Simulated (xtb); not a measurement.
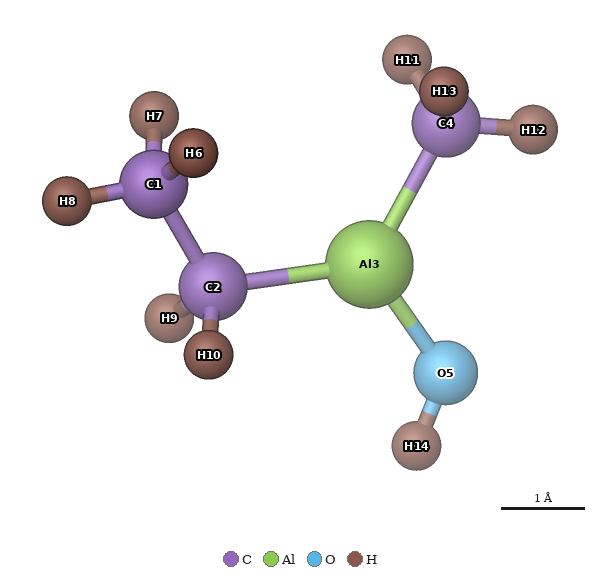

*The structure as given in the input (ball-and-stick view, seen at a tilt; atoms are numbered from 1 in the order of the input). Sticks mark near contacts.*

Bond lengths as drawn: Al–C 1.95 to 1.96 Å, Al–O 1.71 Å, C–C 1.53 Å, C–H 1.09 to 1.10 Å and H–O 0.96 Å.

# Energy and gradient calculation, with input and output: C₃H₉AlO

C₃H₉AlO, SMILES C[CH2][Al]([CH3])[OH], computed with GFN-FF (xtb 6.7.1).

The geometry comes from this level: PBE0-D4/def2-TZVP.

What the program printed
```
* xtb version 6.7.1
   ID    Z sym.   atoms
    1    6 C      1, 2, 4
    2   13 Al     3
    3    8 O      5
    4    1 H      6-14

           -------------------------------------------------
          |                Calculation Setup                |
           -------------------------------------------------

          program call               : xtb in.coord -c 0 --grad --gfnff
          coordinate file            : in.coord
          omp threads                :                     1

          ==================== Thresholds ====================
          CN  :   150.00000
          rep :   500.00000
          disp:  2500.00000
          HB1 :   250.00000
          HB2 :   450.00000

          Pauling EN used:
          Z : 1  EN :  2.20
          Z : 6  EN :  2.55
          Z : 8  EN :  3.44
          Z :13  EN :  1.61
          electric field strengths (au): 0.000

           -------------------------------------------------
          |           Force Field Initialization            |
           -------------------------------------------------

          distances ...
          ----------------------------------------
          generating topology and atomic info file ...
          pair mat ...
          computing topology distances matrix with Floyd-Warshall algo ...
          making topology EEQ charges ...
          #fragments for EEQ constrain: 1
          ----------------------------------------
          generating topology and atomic info file ...
          pair mat ...
          computing topology distances matrix with Floyd-Warshall algo ...
          making topology EEQ charges ...
          #fragments for EEQ constrain: 1
          rings ...
          # BATM   88
          # H in HB   1

  atom   neighbors  erfCN metchar sp-hybrid imet pi  qest     coordinates
    1  C       4    3.50   0.00         3    0    0  -0.057   -1.885569   -0.380969    3.152063
    2  C       4    3.48   0.00         3    0    0  -0.058    0.860581    0.050078    2.360079
    3  Al      3    2.80   0.09         2    1    0   0.185    1.442995    0.268152   -1.296919
    4  C       4    3.48   0.00         3    0    0  -0.077   -1.207535   -0.098833   -3.820837
    5  O       2    1.92   0.00         3    0    0  -0.454    4.413644    0.803134   -2.424141
    6  H       1    0.97   0.00         0    0    0   0.030   -3.118237    1.143473    2.498029
    7  H       1    0.97   0.00         0    0    0   0.030   -2.643349   -2.133690    2.361402
    8  H       1    0.97   0.00         0    0    0   0.030   -2.101186   -0.497565    5.205440
    9  H       1    0.97   0.01         0    0    0   0.030    2.063203   -1.462270    3.116725
   10  H       1    0.97   0.01         0    0    0   0.030    1.591338    1.781256    3.240124
   11  H       1    0.97   0.00         0    0    0   0.032   -2.103643   -1.960402   -3.701407
   12  H       1    0.97   0.00         0    0    0   0.032   -0.477912    0.131147   -5.737964
   13  H       1    0.97   0.00         0    0    0   0.032   -2.714781    1.290305   -3.540402
   14  H       1    0.98   0.01         0    0    0   0.213    5.855694    1.011381   -1.357579

          #atoms :   14
          #bonds :   13
          #angl  :   22
          #tors  :   23
          #nmol  :   1
          #optfrag :   1
           -------------------------------------------------
          |                   G F N - F F                   |
          |          A general generic force-field          |
          |                  Version 1.0.3                  |
           -------------------------------------------------
          Number of HB bonds (bound hydrogen)     0
          Number of HB bonds (unbound hydrogen)   0
          Number of XB bonds                      0

 E+G (total)                   0 d,  0 h,  0 min,  0.000 sec
 distance/D3 list               ...        0 min,  0.000 sec (  0.962%)
 non bonded repulsion           ...        0 min,  0.000 sec ( 18.568%)
 dCN                            ...        0 min,  0.000 sec (  7.417%)
 EEQ energy and q               ...        0 min,  0.000 sec ( 10.748%)
 D3                             ...        0 min,  0.000 sec ( 12.938%)
 EEQ gradient                   ...        0 min,  0.000 sec (  2.221%)
 bonds                          ...        0 min,  0.000 sec ( 10.865%)
 bend and torsion               ...        0 min,  0.000 sec ( 14.055%)
 bonded ATM                     ...        0 min,  0.000 sec (  9.604%)
 HB/XB (incl list setup)        ...        0 min,  0.000 sec (  7.350%)

         :::::::::::::::::::::::::::::::::::::::::::::::::::::
         ::                     SUMMARY                     ::
         :::::::::::::::::::::::::::::::::::::::::::::::::::::
         :: total energy              -1.866109180301 Eh    ::
         :: gradient norm              0.041057584747 Eh/a0 ::
         ::.................................................::
         :: bond energy               -1.882702383186 Eh    ::
         :: angle energy               0.001001009586 Eh    ::
         :: torsion energy             0.001005527233 Eh    ::
         :: repulsion energy           0.094437267363 Eh    ::
         :: electrostat energy        -0.074064845717 Eh    ::
         :: dispersion energy         -0.005789406589 Eh    ::
         :: HB energy                  0.000000000000 Eh    ::
         :: XB energy                  0.000000000000 Eh    ::
         :: bonded atm energy          0.000003651009 Eh    ::
         :: external energy            0.000000000000 Eh    ::
         :: add. restraining           0.000000000000 Eh    ::
         :: total charge              -0.000000000000 e     ::
         :::::::::::::::::::::::::::::::::::::::::::::::::::::

           -------------------------------------------------
          |                Property Printout                |
           -------------------------------------------------

molecular dipole:
                 x           y           z       tot (Debye)
 q only:       -0.459      -0.093       0.522       1.783

           -------------------------------------------------
          | TOTAL ENERGY               -1.866109180301 Eh   |
          | GRADIENT NORM               0.041057584747 Eh/α |
           -------------------------------------------------
########################################################################
[WARNING] Runtime exception occurred
-1- gfnff_setup: Could not read topology file.
########################################################################

------------------------------------------------------------------------
------------------------------------------------------------------------
 total:
 *  cpu-time:     0 d,  0 h,  0 min,  0.002 sec
 * ratio c/w:     0.999 speedup
 SCF:
 *  cpu-time:     0 d,  0 h,  0 min,  0.000 sec
 * ratio c/w:     0.997 speedup
```

Standard error
```
normal termination of xtb
```

This output came from the following input.

Input (in.coord)
```
$coord angs
    -0.9978000    -0.2016000     1.6680000  C
     0.4554000     0.0265000     1.2489000  C
     0.7636000     0.1419000    -0.6863000  Al
    -0.6390000    -0.0523000    -2.0219000  C
     2.3356000     0.4250000    -1.2828000  O
    -1.6501000     0.6051000     1.3219000  H
    -1.3988000    -1.1291000     1.2496000  H
    -1.1119000    -0.2633000     2.7546000  H
     1.0918000    -0.7738000     1.6493000  H
     0.8421000     0.9426000     1.7146000  H
    -1.1132000    -1.0374000    -1.9587000  H
    -0.2529000     0.0694000    -3.0364000  H
    -1.4366000     0.6828000    -1.8735000  H
     3.0987000     0.5352000    -0.7184000  H
$end
```

Launched with:
```bash
xtb in.coord -c 0 --grad --gfnff > in.out
```

Key numbers

- outcome: converged
- total energy: −1.866109 hartree
- dispersion energy: −0.005789 hartree
- largest force: 1.169 eV/Å
- dipole moment: 1.78 D
- hardware: 1 thread of Intel Xeon @ 2.90GHz (Ice Lake), 16 GiB of memory available, shared host
- peak memory: 0.069 GiB
